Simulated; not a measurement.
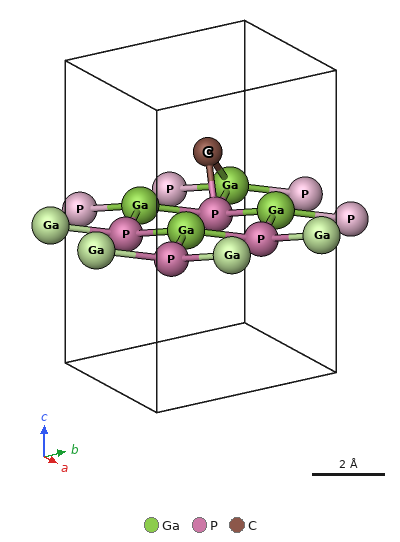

Fig. 1: The starting structure (ball-and-stick view of the cell of the calculation, with the vacuum cut short, seen slightly off an axis; neighbours outside the cell are drawn fainter). An atom can appear more than once, as a periodic image. Near neighbours in the periodic cell (some may lie outside the picture): Ga has 3 P at 2.28 Å; Ga has 1 C at 2.13 Å and 3 P at 2.28 Å; P has 3 Ga at 2.28 Å; P has 1 C at 1.79 Å and 3 Ga at 2.28 Å; C has 1 Ga at 2.13 Å and 1 P at 1.79 Å.

**Geometry relaxation, with input and output: Ga₄P₄C (part 1 of 2)**

Ga₄P₄C (slab, 9 atoms in the cell), computed with DFT PBE+D3(BJ), scalar-relativistic, plane waves, PAW, PAW set soft_1, spin-polarised.

The input holds or restrains some coordinates. Forces given for the steps count only the free coordinates.

Input:
```yaml
crystal:
  lattice:
    - [7.762415894, 0.0, 0.0]
    - [-3.881207947, 6.7224493589, 0.0]
    - [0.0, 0.0, 15.8968055074]
  atoms:
    - { symbol: Ga, position: [0.1666666667, 0.3333333333, 0.2765842172] }
    - { symbol: Ga, position: [0.1666666667, 0.8333333333, 0.2765842172] }
    - { symbol: Ga, position: [0.6666666667, 0.3333333333, 0.2765842172] }
    - { symbol: Ga, position: [0.6666666667, 0.8333333333, 0.2765842172] }
    - { symbol: P, position: [0.3333333333, 0.1666666667, 0.251622881] }
    - { symbol: P, position: [0.3333333333, 0.6666666667, 0.251622881] }
    - { symbol: P, position: [0.8333333333, 0.1666666667, 0.251622881] }
    - { symbol: P, position: [0.8333333333, 0.6666666667, 0.251622881] }
    - { symbol: C, position: [0.25, 0.6666666667, 0.356564016], spin: 2.0 }
basis:
  ecutwfc: 420
kpoints:
  mp_grid: { grid: [6, 6, 1] }
hamiltonian:
  xc: pbe
  pseudopotentials: { kind: paw, paw: { folder: soft_1 } }
  dispersion: d3bj
scf:
  occupations: { method: gaussian, width: 0.05 }
output:
  forces: true
  eigenvalues: true
  populations: true
magnetization:
  spin_polarized: true
relax:
  adjacent_minimum: "off"
  f_tol: 0.025
  max_steps: 16
  constraints: [{ sites: [0, 1, 2, 3, 4, 5, 6, 7] }, { sites: [8], fix: xy }]
efield:
  axis: 3
  dipole_correction: true
  ramp_width: 0.04
```

Command:
```bash
dft run input.yaml --threads 2 --pin off --max-ram 6144MiB --backend cpu --events-out ev --progress --plain --runs-dir out
```

Log:
```
Engine: dft, aarch64-unknown-linux-gnu
Pseudopotentials: kind: paw
Pseudopotential: Ga, paw, valence charge 13, recommended cutoff 420 eV (normal), [file]
Pseudopotential: P, paw, valence charge 5, recommended cutoff 420 eV (normal), [file]
Pseudopotential: C, paw, valence charge 4, recommended cutoff 420 eV (normal), [file]
Functional definition: PBE
  parameter kappa = 0.804
  parameter beta = 0.06672455060314922
  exchange = pbe_x(kappa = kappa, mu = beta*pi^2/3)
  correlation = pbe_c(beta = beta)
Crystal: 9 atoms, lattice volume = 829.534 Å³
Basis set: ecut = 420 eV, 16223 PW (Γ), exchange–correlation on 108×108×216 points (8 copies of the dense FFT grid, shifted against one another)
Bands: 48, of which v1, the nominal top of the filled ones, is band 38 counted from 1 (37 counted from 0)
Symmetry: 1 space group operations
k-points: 20 of 36 (time reversal used)
Non-local potential: Ga, projectors of the file, l = 0: 2, l = 1: 2, l = 2: 3, l = 3: 1
Non-local potential: P, projectors of the file, l = 0: 2, l = 1: 2, l = 2: 1
Non-local potential: C, projectors of the file, l = 0: 2, l = 1: 2, l = 2: 1
PAW form: soft (Blöchl's): semilocal exchange-correlation on the pseudo side does not see the compensation charge
PAW one-centre angular grid: Ga, 590 points (default); XC on 64 Gauss nodes
PAW one-centre angular grid: P, 110 points (default); XC on 64 Gauss nodes
PAW one-centre angular grid: C, 110 points (default); XC on 64 Gauss nodes
Initial density: superposition of atomic densities (neutral atoms: chi_scale 0, normalization atom)
Starting moments: Σ|m| = 2 μB on 1 of 9 sites
Initial wavefunctions: pseudopotential atomic-orbital guess
Functional: x = pbe(κ = 0.804, μ = 0.2195149727645171), c = pbe(β = 0.06672455060314922)
SCF iter   1: F=—  HF=-18404.106035 eV  |F-HF|=—  |Δ(HF+E_count)|=         —  Δρ=1.63e-2 (↑1.28e-2 ↓1.63e-2)  dr2=1.06e1  dr2_m=1.84e-1  M=2.000 μB ∫|m|=2.078 μB  β_m=0.30  ethr=3.10e-3  p=0.000 e·Å  D=3.66e-6 V/Å  ΔV_dip=-0.00 eV  dr2_dipole=2.27e-2  V_vac-E_F(+/−)=6.52/6.52 eV  ⟨swp⟩=10.2  Hψ=10221  notcnv=0  defer=12
efield: sawtooth ramp at fractional position 0.7841 (placed from the atoms, in the widest stretch of the axis that holds none; the zero of the levels goes with the place), width 0.0400; the density the first Hamiltonian is built on has a dipole p = 0.000 e·Å; the dipole correction subtracts the counter field D = 3.66e-6 V/Å, which shifts the + side's vacuum level by -0.00 eV against the − side's; the planar-averaged density in the ramp window peaks in size at 4.0e-6 e/Å³
preconditioner: auto → Resta (q_TF=auto, 1.832 Å⁻¹)  ε∞=1.8  [insulator: Δε(μ)=0.621 eV  Ē_g=12.836 eV  σ=0.050 eV  W_gap=1.00  n_scr=80 (ndim 8)  ℏωp=11.2 eV  f_vac=0.677  D(μ)=0.00/eV (n_scr^D=0)  ε∞_Penn≈1.8  vacuum switching on, ρ_ref=1.2e-2 e/Å³]
spin=Collinear: Resta preconditioning applied to the charge; magnetization (m = ρ↑ − ρ↓) channel mixes plain (no charge-response kernel on spin).
SCF iter   2: F=—  HF=-18401.865141 eV  |F-HF|=—  |Δ(HF+E_count)|=    2.24e0  Δρ=8.71e-3 (↑7.91e-3 ↓8.71e-3)  dr2=1.88e0  dr2_m=1.18e-1  M=2.000 μB ∫|m|=2.062 μB  β_m=0.30  ethr=3.10e-3  p=-0.096 e·Å  D=-2.09e-2 V/Å  ΔV_dip=0.33 eV  dr2_dipole=1.03e-2  V_vac-E_F(+/−)=5.74/5.41 eV  ⟨swp⟩=3.4  Hψ=3517  notcnv=0  defer=178  κ⁻¹=1.0e0(r=1)
SCF iter   3: F=—  HF=-18401.606817 eV  |F-HF|=—  |Δ(HF+E_count)|=   2.58e-1  Δρ=5.59e-3 (↑5.16e-3 ↓5.59e-3)  dr2=4.71e-1  dr2_m=7.57e-2  M=2.000 μB ∫|m|=2.062 μB  β_m=0.30  ethr=2.47e-3  p=-0.027 e·Å  D=-5.90e-3 V/Å  ΔV_dip=0.09 eV  dr2_dipole=2.08e-3  V_vac-E_F(+/−)=5.28/5.19 eV  ⟨swp⟩=2.4  Hψ=2585  notcnv=0  defer=177  κ⁻¹=9.4e-2(r=2)
SCF iter   4: F=—  HF=-18401.608335 eV  |F-HF|=—  |Δ(HF+E_count)|=   1.52e-3  Δρ=3.51e-3 (↑3.51e-3 ↓3.21e-3)  dr2=1.03e-1  dr2_m=4.83e-2  M=2.000 μB ∫|m|=2.060 μB  β_m=0.30  ethr=6.19e-4  p=-0.057 e·Å  D=-1.25e-2 V/Å  ΔV_dip=0.20 eV  dr2_dipole=9.78e-5  V_vac-E_F(+/−)=5.06/4.86 eV  ⟨swp⟩=2.2  Hψ=2413  notcnv=0  defer=177  κ⁻¹=1.0e-2(r=3)
SCF iter   5: F=—  HF=-18401.639433 eV  |F-HF|=—  |Δ(HF+E_count)|=   3.11e-2  Δρ=2.02e-3 (↑1.99e-3 ↓2.02e-3)  dr2=9.86e-3  dr2_m=2.78e-2  M=2.000 μB ∫|m|=2.061 μB  β_m=0.30  ethr=1.35e-4  p=-0.075 e·Å  D=-1.64e-2 V/Å  ΔV_dip=0.26 eV  dr2_dipole=1.36e-5  V_vac-E_F(+/−)=4.97/4.71 eV  ⟨swp⟩=2.3  Hψ=2833  notcnv=0  defer=176  κ⁻¹=6.2e-4(r=4)
SCF iter   6: F=—  HF=-18401.656441 eV  |F-HF|=—  |Δ(HF+E_count)|=   1.70e-2  Δρ=1.57e-3 (↑1.57e-3 ↓1.43e-3)  dr2=9.53e-4  dr2_m=1.69e-2  M=2.000 μB ∫|m|=2.061 μB  β_m=0.30  ethr=1.30e-5  p=-0.073 e·Å  D=-1.60e-2 V/Å  ΔV_dip=0.25 eV  dr2_dipole=2.48e-5  V_vac-E_F(+/−)=4.94/4.69 eV  ⟨swp⟩=2.1  Hψ=2851  notcnv=0  defer=176  κ⁻¹=1.2e-4(r=5)
SCF iter   7: F=—  HF=-18401.666288 eV  |F-HF|=—  |Δ(HF+E_count)|=   9.85e-3  Δρ=1.16e-3 (↑1.16e-3 ↓1.16e-3)  dr2=2.36e-4  dr2_m=1.02e-2  M=2.000 μB ∫|m|=2.062 μB  β_m=1.20  ethr=1.25e-6  p=-0.070 e·Å  D=-1.53e-2 V/Å  ΔV_dip=0.24 eV  dr2_dipole=9.79e-7  V_vac-E_F(+/−)=4.94/4.70 eV  ⟨swp⟩=2.8  Hψ=3523  notcnv=0  defer=176
Mixer restart at iter 7: flushing history
spin-set hold released at iteration 7 (site moments contracting): the magnetisation degrees of freedom join the quasi-Newton model from the next iteration; the mixer history was flushed
SCF iter   8: F=—  HF=-18401.680883 eV  |F-HF|=—  |Δ(HF+E_count)|=   1.46e-2  Δρ=2.17e-4 (↑2.17e-4 ↓1.79e-4)  dr2=2.09e-4  dr2_m=2.44e-4  M=2.000 μB ∫|m|=2.066 μB  β_m=1.20  ethr=3.10e-7  p=-0.071 e·Å  D=-1.54e-2 V/Å  ΔV_dip=0.25 eV  dr2_dipole=6.73e-8  V_vac-E_F(+/−)=4.93/4.69 eV  ⟨swp⟩=4.2  Hψ=4657  notcnv=0  defer=176  κ⁻¹=1.0e0(r=1)
density mixer auto → broyden: gapped, with many states about μ (density of states about μ 0.32 of a free-electron gas's, 80 screened modes)
SCF iter   9: F=—  HF=-18401.681288 eV  |F-HF|=—  |Δ(HF+E_count)|=   4.06e-4  Δρ=6.84e-5 (↑6.84e-5 ↓6.07e-5)  dr2=9.75e-5  dr2_m=3.07e-6  M=2.000 μB ∫|m|=2.064 μB  β_m=1.20  ethr=2.75e-7  p=-0.071 e·Å  D=-1.55e-2 V/Å  ΔV_dip=0.25 eV  dr2_dipole=2.21e-8  V_vac-E_F(+/−)=4.93/4.69 eV  ⟨swp⟩=3.0  Hψ=3582  notcnv=0  defer=176  κ⁻¹=1.4e-2(r=2)
SCF iter  10: F=—  HF=-18401.681412 eV  |F-HF|=—  |Δ(HF+E_count)|=   1.23e-4  Δρ=3.64e-5 (↑3.27e-5 ↓3.64e-5)  dr2=3.03e-5  dr2_m=3.51e-7  M=2.000 μB ∫|m|=2.064 μB  β_m=1.20  ethr=1.28e-7  p=-0.071 e·Å  D=-1.54e-2 V/Å  ΔV_dip=0.25 eV  dr2_dipole=5.55e-8  V_vac-E_F(+/−)=4.93/4.69 eV  ⟨swp⟩=2.0  Hψ=2473  notcnv=0  defer=178  κ⁻¹=2.9e-3(r=3)
SCF iter  11: F=—  HF=-18401.681480 eV  |F-HF|=—  |Δ(HF+E_count)|=   6.88e-5  Δρ=1.64e-5 (↑1.64e-5 ↓1.55e-5)  dr2=6.46e-6  dr2_m=4.62e-8  M=2.000 μB ∫|m|=2.064 μB  β_m=1.20  ethr=2.06e-8  p=-0.071 e·Å  D=-1.55e-2 V/Å  ΔV_dip=0.25 eV  dr2_dipole=6.72e-8  V_vac-E_F(+/−)=4.93/4.69 eV  ⟨swp⟩=17.9  Hψ=10328  notcnv=0  κ⁻¹=1.1e-3(r=4)
SCF iter  12: F=-18401.681501 eV  HF=-18401.681499 eV  |F-HF|=1.99e-6  |Δ(HF+E_count)|=   1.91e-5  Δρ=6.39e-6 (↑6.24e-6 ↓6.39e-6)  dr2=1.11e-6  dr2_m=6.26e-9  M=2.000 μB ∫|m|=2.063 μB  ethr=8.50e-9  p=-0.071 e·Å  D=-1.54e-2 V/Å  ΔV_dip=0.25 eV  dr2_dipole=3.29e-9  V_vac-E_F(+/−)=4.93/4.69 eV  ⟨swp⟩=6.7  Hψ=6967  notcnv=0
SCF 1 converged in 12 iterations: F = -18401.681501 eV  dr2 = 1.11e-6
  greatest PAW one-centre occupation: 0.995 electrons in one spin orbital (limit 2), on the Ga atom at site 0 (counted from 0), in its partial waves of l = 2
relax step   1: F+E_penalty+E_count = -18401.68150143 eV  Δ(F+E_penalty+E_count) = +0.000e0 eV  max|allowed force component| = 3.824e-1 eV/Å  Δτ_max = 0.0000 Å  (12 SCF iters, dr2 threshold 1.56e-5 eV, accepted)
Initial density: handed on by an earlier stage of this run
Starting moments: Σ|m| = 2 μB on 1 of 9 sites; this step starts from the density that it was given
Initial wavefunctions: those handed on with the density
iter 1 solved again at ethr=1.48e-6 eV; its pass at ethr=3.10e-3 eV (dr2=1.12e-3 eV) is discarded
SCF iter   1: F=—  HF=-18401.684401 eV  |F-HF|=—  |Δ(HF+E_count)|=         —  Δρ=2.22e-4 (↑1.48e-4 ↓2.22e-4)  dr2=1.16e-3  dr2_m=9.29e-5  M=2.000 μB ∫|m|=2.064 μB  β_m=1.20  ethr=1.48e-6  p=-0.071 e·Å  D=-1.54e-2 V/Å  ΔV_dip=0.25 eV  dr2_dipole=1.30e-5  V_vac-E_F(+/−)=4.93/4.68 eV  ⟨swp⟩=2.0  Hψ=5184  notcnv=0  defer=115
efield: sawtooth ramp at fractional position 0.7841 (handed on by an earlier solve), width 0.0400; the density the first Hamiltonian is built on has a dipole p = -0.071 e·Å; the dipole correction subtracts the counter field D = -1.54e-2 V/Å, which shifts the + side's vacuum level by +0.25 eV against the − side's; the planar-averaged density in the ramp window peaks in size at 4.2e-6 e/Å³
preconditioner: auto → Resta (q_TF=auto, 1.832 Å⁻¹)  ε∞=1.7  [insulator: Δε(μ)=0.240 eV  Ē_g=13.280 eV  σ=0.050 eV  W_gap=1.00  n_scr=80 (ndim 8)  ℏωp=11.2 eV  f_vac=0.701  D(μ)=0.00/eV (n_scr^D=0)  ε∞_Penn≈1.7  vacuum switching on, ρ_ref=1.3e-2 e/Å³]
spin=Collinear: Resta preconditioning applied to the charge; magnetization (m = ρ↑ − ρ↓) channel mixes plain (no charge-response kernel on spin).
SCF iter   2: F=—  HF=-18401.684362 eV  |F-HF|=—  |Δ(HF+E_count)|=   3.87e-5  Δρ=8.07e-5 (↑7.20e-5 ↓8.07e-5)  dr2=1.82e-4  dr2_m=7.82e-6  M=2.000 μB ∫|m|=2.064 μB  β_m=1.20  ethr=1.48e-6  p=-0.069 e·Å  D=-1.50e-2 V/Å  ΔV_dip=0.24 eV  dr2_dipole=1.59e-5  V_vac-E_F(+/−)=4.93/4.70 eV  ⟨swp⟩=2.0  Hψ=2456  notcnv=0  defer=115  κ⁻¹=1.0e0(r=1)
density mixer auto → broyden: gapped, with many states about μ (density of states about μ 0.32 of a free-electron gas's, 80 screened modes)
SCF iter   3: F=—  HF=-18401.684335 eV  |F-HF|=—  |Δ(HF+E_count)|=   2.69e-5  Δρ=4.84e-5 (↑4.63e-5 ↓4.84e-5)  dr2=5.42e-5  dr2_m=1.54e-7  M=2.000 μB ∫|m|=2.064 μB  β_m=1.20  ethr=2.39e-7  p=-0.071 e·Å  D=-1.54e-2 V/Å  ΔV_dip=0.25 eV  dr2_dipole=5.57e-7  V_vac-E_F(+/−)=4.94/4.69 eV  ⟨swp⟩=2.0  Hψ=2368  notcnv=0  defer=115  κ⁻¹=3.8e-2(r=2)
iter 4 did not close the SCF: its close was put off for a magnetic moment that had not settled (scf_convergence_deferred on its scf_iter line)
SCF iter   4: F=-18401.684320 eV  HF=-18401.684320 eV  |F-HF|=5.69e-7  |Δ(HF+E_count)|=   1.48e-5  Δρ=1.92e-5 (↑1.89e-5 ↓1.92e-5)  dr2=5.67e-6  dr2_m=1.85e-7  M=2.000 μB ∫|m|=2.064 μB  β_m=1.20  ethr=1.20e-8  p=-0.072 e·Å  D=-1.57e-2 V/Å  ΔV_dip=0.25 eV  dr2_dipole=6.57e-9  V_vac-E_F(+/−)=4.94/4.69 eV  ⟨swp⟩=9.9  Hψ=9869  notcnv=0  κ⁻¹=4.4e-3(r=3)
SCF iter   5: F=-18401.684321 eV  HF=-18401.684321 eV  |F-HF|=4.79e-8  |Δ(HF+E_count)|=   4.08e-7  Δρ=8.92e-6 (↑8.62e-6 ↓8.92e-6)  dr2=1.13e-6  dr2_m=4.25e-9  M=2.000 μB ∫|m|=2.064 μB  ethr=7.45e-9  p=-0.072 e·Å  D=-1.57e-2 V/Å  ΔV_dip=0.25 eV  dr2_dipole=5.93e-10  V_vac-E_F(+/−)=4.94/4.69 eV  ⟨swp⟩=3.2  Hψ=6743  notcnv=0
SCF 2 converged in 5 iterations: F = -18401.684321 eV  dr2 = 1.13e-6
relax step   2: F+E_penalty+E_count = -18401.68432058 eV  Δ(F+E_penalty+E_count) = -2.819e-3 eV  max|allowed force component| = 2.810e-1 eV/Å  Δτ_max = 0.0085 Å  (5 SCF iters, dr2 threshold 9.14e-6 eV, accepted)
```

Run time: the run behind this (9 atoms in its input) needed 73 min (wall time) on 2 threads of Arm Neoverse N1. The host was shared, and the program was a development build.
